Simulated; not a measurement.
# Single-point calculation of MoOsSe2S2

System: MoOsSe2S2 (P-6m2, 6 atoms in the cell).
Method: DFT, PBE, dispersion d3bj, paw_fr, spin-orbit coupling, Ueff = 8 eV on Mo d.

The structure was made by a generator, so it may or may not be a known phase. The run did not end well.

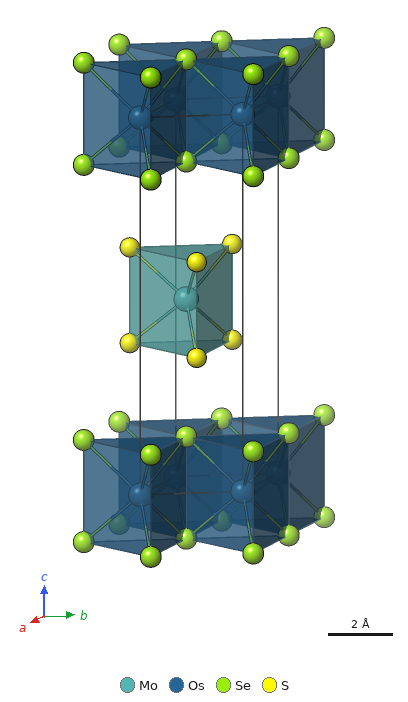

The structure as given in the input (polyhedral view of the cell of the calculation, seen slightly off an axis; polyhedra are completed across the faces of the cell). An atom can appear more than once, as a periodic image.

## Input file
```yaml
crystal:
  lattice:
    - [3.2659084528, 0.0, 0.0]
    - [-1.6329542264, 2.8283596866, 0.0]
    - [0.0, 0.0, 12.0457034988]
  atoms:
    - { symbol: Mo, position: [0.6666666667, 0.3333333333, 0.5] }
    - { symbol: Os, position: [0.0, 0.0, 0.0], spin: 0.55, spin_axis: [0, 0, 1] }
    - { symbol: Se, position: [0.6666666667, 0.3333333333, 0.8646154434] }
    - { symbol: Se, position: [0.6666666667, 0.3333333333, 0.1353845566] }
    - { symbol: S, position: [0.3333333333, 0.6666666667, 0.3730838238] }
    - { symbol: S, position: [0.3333333333, 0.6666666667, 0.6269161762] }
basis:
  ecutwfc: 420
kpoints:
  mp_grid: { grid: [12, 12, 4] }
hamiltonian:
  xc: pbe
  dispersion: d3bj
  hubbard: { sites: [{ species: Mo, l: d, u_eff: 8.0 }], double_counting: fll }
  pseudopotentials: { kind: paw_fr }
scf:
  occupations: { method: gaussian, width: 0.1 }
output:
  forces: true
  eigenvalues: true
  stress: true
magnetization:
  noncollinear: true
  spin_orbit: true
```

Launched with:
```bash
dft run input.yaml --threads 1 --pin off --max-ram 2560MiB --backend cpu --events-out ev --progress --plain --runs-dir out
```

## Output
```
Warning: output.stress: scf.convergence.dr2_threshold = 1e-7 eV (the SCF's general default) is looser than the 6e-10 eV advised for a printed stress (1e-10 eV for each atom of the cell: 6). What an SCF threshold leaves in a stress goes as its square root, and in the free energy as the threshold itself, and one threshold admits the most on a small cell: of the crystals measured, under no hybrid functional and no lock of the moments, on runs that ended without the residual-converged pass, on stresses that held no estimate of that error, the worst erred by over 100 MPa in a component at 1e-7 eV an atom and by under 5 at 1e-10. Set scf.convergence.dr2_threshold to 6e-10 eV or tighter. The threshold is an SCF's pass mark: one that does not reach it within its budget of iterations ends unconverged, or closes short of it on a stop that the run arms, and scf.convergence.dr2_threshold's page says what that costs each kind of run
Mo: projections on atomic orbitals take those of the free atom [Ar 3d10] 4s2 4p6 4d5 5s1, of charge +0.00 (hamiltonian.pseudopotentials.projection_atoms); the dataset's partial waves leave at most 3.4e-8 of an orbital's norm unspanned inside its sphere
Os: projections on atomic orbitals take those of the free atom [Kr 4d10 4f14] 5s2 5p6 5d6 6s2, of charge +0.00 (hamiltonian.pseudopotentials.projection_atoms); the dataset's partial waves leave at most 2.6e-6 of an orbital's norm unspanned inside its sphere
Se: projections on atomic orbitals take those of the free atom [Ar] 3d10 4s2 4p4, of charge +0.00 (hamiltonian.pseudopotentials.projection_atoms); the dataset's partial waves leave at most 1.8e-9 of an orbital's norm unspanned inside its sphere
S: projections on atomic orbitals take those of the free atom [Ne] 3s2 3p4, of charge +0.00 (hamiltonian.pseudopotentials.projection_atoms); the dataset's partial waves leave at most 1.5e-11 of an orbital's norm unspanned inside its sphere
Engine: dft, x86_64-unknown-linux-gnu
Pseudopotentials: kind: paw_fr
Pseudopotential: Mo, paw_fr, valence charge 14, recommended cutoff 420 eV (normal), Mo.paw#standard-fr
Pseudopotential: Os, paw_fr, valence charge 16, recommended cutoff 420 eV (normal), Os.paw#standard-fr
Pseudopotential: Se, paw_fr, valence charge 16, recommended cutoff 420 eV (normal), Se.paw#standard-fr
Pseudopotential: S, paw_fr, valence charge 6, recommended cutoff 420 eV (normal), S.paw#standard-fr
Functional definition: PBE
  parameter kappa = 0.804
  parameter beta = 0.06672455060314922
  exchange = pbe_x(kappa = kappa, mu = beta*pi^2/3)
  correlation = pbe_c(beta = beta)
Crystal: 6 atoms, lattice volume = 111.268 Å³
Basis set: ecut = 420 eV, 2201 PW (Γ), exchange–correlation on 48×48×162 points (8 copies of the dense FFT grid, shifted against one another)
Bands: 90, of which v1, the nominal top of the filled ones, is band 74 counted from 1 (73 counted from 0)
Symmetry: 6 space group operations + 6 with time reversal
Magnetic group: BNS 187.213 (UNI 1443), of the structure as read, at distance tolerance 4.8e-5 Å
k-points: 93 of 576 (time reversal used)
Projection manifold: j_resolved (fully-relativistic pseudo-atomic orbitals)
Non-local potential: Mo, projectors of the file, l = 0: 3, l = 1: 4, l = 2: 4, l = 3: 2
Non-local potential: Os, projectors of the file, l = 0: 3, l = 1: 4, l = 2: 4, l = 3: 2
Non-local potential: Se, projectors of the file, l = 0: 2, l = 1: 4, l = 2: 6, l = 3: 2
Non-local potential: S, projectors of the file, l = 0: 2, l = 1: 4, l = 2: 4
PAW form: soft (Blöchl's): semilocal exchange-correlation on the pseudo side does not see the compensation charge
PAW one-centre angular grid: Mo, 590 points (default); XC on 64 Gauss nodes
PAW one-centre angular grid: Os, 590 points (default); XC on 64 Gauss nodes
PAW one-centre angular grid: Se, 590 points (default); XC on 96 Gauss nodes
PAW one-centre angular grid: S, 110 points (default); XC on 64 Gauss nodes
Starting moments: Σ|m| = 0.55 μB on 1 of 6 sites
Initial wavefunctions: pseudopotential atomic-orbital guess
Functional: x = pbe(κ = 0.804, μ = 0.2195149727645171), c = pbe(β = 0.06672455060314922)
SCF iter   1: F=—  HF=-29109.894128 eV  |F-HF|=—  |Δ(HF+E_count)|=         —  Δρ=7.13e-2  dr2=1.04e1  dr2_m=5.98e-2  ethr=3.10e-3  |M|=2.82e-1 ∫|m|=2.88e-1 μB  |m|>n=0.0e0 m-floor=0.0e0 τ_xc=6.6e-16 mc-row=0.0e0  β_m=0.30  ⟨swp⟩=7.8  Hψ=38311  notcnv=0  defer=10
preconditioner: auto → Kerker (q_TF=auto, 2.549 Å⁻¹)  [metal: Δε(μ)=0.003 eV  Ē_g=8.592 eV  σ=0.100 eV  W_gap=0.02  n_scr=38 (ndim 8)  ℏωp=21.7 eV  f_vac=0.005  D(μ)=3.20/eV (n_scr^D=26)]
spin=Noncollinear: Kerker preconditioning applied to the charge; magnetization (m_x, m_y, m_z) channels mix plain (no charge-response kernel on spin).
SCF iter   2: F=—  HF=-29108.675530 eV  |F-HF|=—  |Δ(HF+E_count)|=    1.22e0  Δρ=4.32e-2  dr2=3.13e0  dr2_m=3.13e-2  ethr=3.10e-3  |M|=2.77e-1 ∫|m|=2.84e-1 μB  |m|>n=0.0e0 m-floor=0.0e0 τ_xc=7.4e-5 mc-row=0.0e0  β_m=0.30  ⟨swp⟩=2.4  Hψ=11716  notcnv=0  defer=785
SCF iter   3: F=—  HF=-29108.386866 eV  |F-HF|=—  |Δ(HF+E_count)|=   2.89e-1  Δρ=2.99e-2  dr2=5.72e0  dr2_m=1.99e-2  ethr=3.10e-3  |M|=2.23e-1 ∫|m|=2.40e-1 μB  |m|>n=0.0e0 m-floor=0.0e0 τ_xc=8.9e-5 mc-row=0.0e0  β_m=0.30  ⟨swp⟩=3.1  Hψ=16984  notcnv=0  defer=753
SCF iter   4: F=—  HF=-29108.632482 eV  |F-HF|=—  |Δ(HF+E_count)|=   2.46e-1  Δρ=3.65e-2  dr2=9.69e0  dr2_m=1.15e-2  ethr=3.10e-3  |M|=2.02e-1 ∫|m|=2.21e-1 μB  |m|>n=0.0e0 m-floor=0.0e0 τ_xc=8.6e-5 mc-row=0.0e0  β_m=0.30  ⟨swp⟩=1.7  Hψ=9134  notcnv=0  defer=642
SCF iter   5: F=—  HF=-29109.477102 eV  |F-HF|=—  |Δ(HF+E_count)|=   8.45e-1  Δρ=7.14e-2  dr2=4.14e1  dr2_m=7.45e-3  ethr=3.10e-3  |M|=2.02e-1 ∫|m|=2.33e-1 μB  |m|>n=0.0e0 m-floor=0.0e0 τ_xc=1.0e-4 mc-row=0.0e0  β_m=0.30  ⟨swp⟩=2.3  Hψ=9952  notcnv=0  defer=610
SCF iter   6: F=—  HF=-29109.300891 eV  |F-HF|=—  |Δ(HF+E_count)|=   1.76e-1  Δρ=6.15e-2  dr2=3.27e1  dr2_m=4.67e-3  ethr=3.10e-3  |M|=2.12e-1 ∫|m|=2.36e-1 μB  |m|>n=0.0e0 m-floor=0.0e0 τ_xc=1.4e-4 mc-row=0.0e0  β_m=0.30  ⟨swp⟩=2.2  Hψ=9804  notcnv=0  defer=604
SCF iter   7: F=—  HF=-29111.563384 eV  |F-HF|=—  |Δ(HF+E_count)|=    2.26e0  Δρ=1.06e-1  dr2=9.14e1  dr2_m=1.22e-2  ethr=3.10e-3  |M|=8.74e-2 ∫|m|=1.57e-1 μB  |m|>n=0.0e0 m-floor=0.0e0 τ_xc=1.5e-4 mc-row=0.0e0  β_m=0.30  ⟨swp⟩=2.8  Hψ=14191  notcnv=0  defer=619
SCF iter   8: F=—  HF=-29110.493378 eV  |F-HF|=—  |Δ(HF+E_count)|=    1.07e0  Δρ=9.60e-2  dr2=7.37e1  dr2_m=4.67e-3  ethr=3.10e-3  |M|=1.09e-1 ∫|m|=1.59e-1 μB  |m|>n=0.0e0 m-floor=0.0e0 τ_xc=9.1e-5 mc-row=0.0e0  β_m=0.30  ⟨swp⟩=1.6  Hψ=9964  notcnv=0  defer=607
SCF iter   9: F=—  HF=-29110.597494 eV  |F-HF|=—  |Δ(HF+E_count)|=   1.04e-1  Δρ=9.83e-2  dr2=7.90e1  dr2_m=3.40e-3  ethr=3.10e-3  |M|=9.30e-2 ∫|m|=1.40e-1 μB  |m|>n=0.0e0 m-floor=0.0e0 τ_xc=7.2e-5 mc-row=0.0e0  β_m=0.30  ⟨swp⟩=1.0  Hψ=7721  notcnv=0  defer=607
SCF iter  10: F=—  HF=-29108.412928 eV  |F-HF|=—  |Δ(HF+E_count)|=    2.18e0  Δρ=5.50e-2  dr2=2.35e1  dr2_m=1.07e-3  ethr=3.10e-3  |M|=1.70e-1 ∫|m|=1.84e-1 μB  |m|>n=0.0e0 m-floor=0.0e0 τ_xc=5.8e-5 mc-row=0.0e0  β_m=0.30  ⟨swp⟩=2.3  Hψ=11340  notcnv=0  defer=696
```

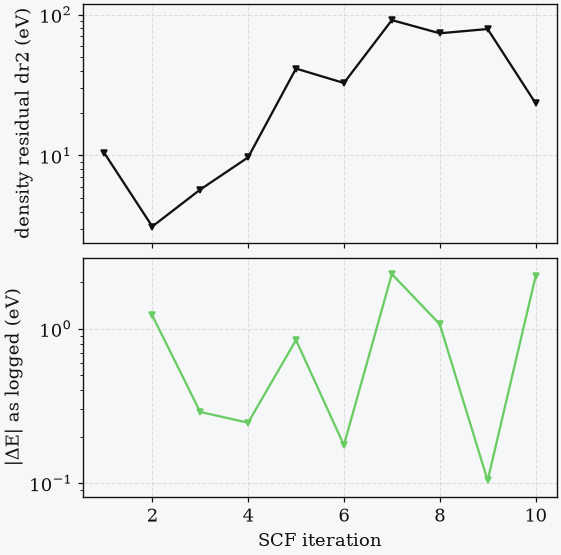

Convergence of the self-consistent field: density residual dr2 and size of the energy change against the SCF iteration. The run ended after 10 iterations.

```
Error: SIGTERM received: cancelled by the caller after 10 completed SCF iterations
```

## Outcome

- outcome: stopped at the time limit
- space group (tolerance 0.01 Å): P-6m2 (187)
- hardware: 1 thread of Intel Xeon @ 2.50GHz (Skylake/Cascade Lake), 189 GiB of memory available, shared host
- wall time: 6.8 min
- peak memory: 2.2 GiB

## What went wrong

The run was cut off by its time limit, so the output is incomplete. Warnings of the run: the SCF threshold is looser than advised for the printed stress.
